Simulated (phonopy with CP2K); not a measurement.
# How the atoms of SiGe vibrate

A single layer of SiGe with a hexagonal cell, 0.5 Å from its lowest to its highest nuclei. The arrows show how the atoms move in one of the vibrations at the zone centre; half a period later all arrows turn round. Modes computed with LDA in CP2K and phonopy by finite displacements in a 1 × 1 × 1 supercell.

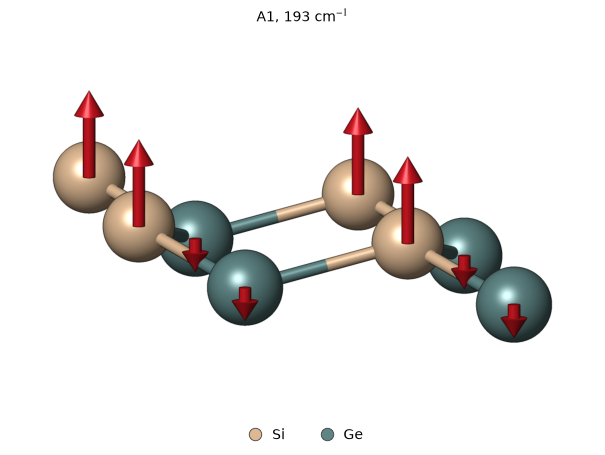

The A1 mode at 193 cm⁻¹: the Si and Ge atoms move against each other, Si 2.6 times as far as Ge, the inverse of their mass ratio.

Run time: 71 s on 2 threads of Arm Neoverse V2, shared host (CP2K, forces on displaced supercells, LDA, SiGe, 2 atoms, k-mesh 12×12×1, basis DZVP-MOLOPT-SR-GTH, supercell 1×1×1).
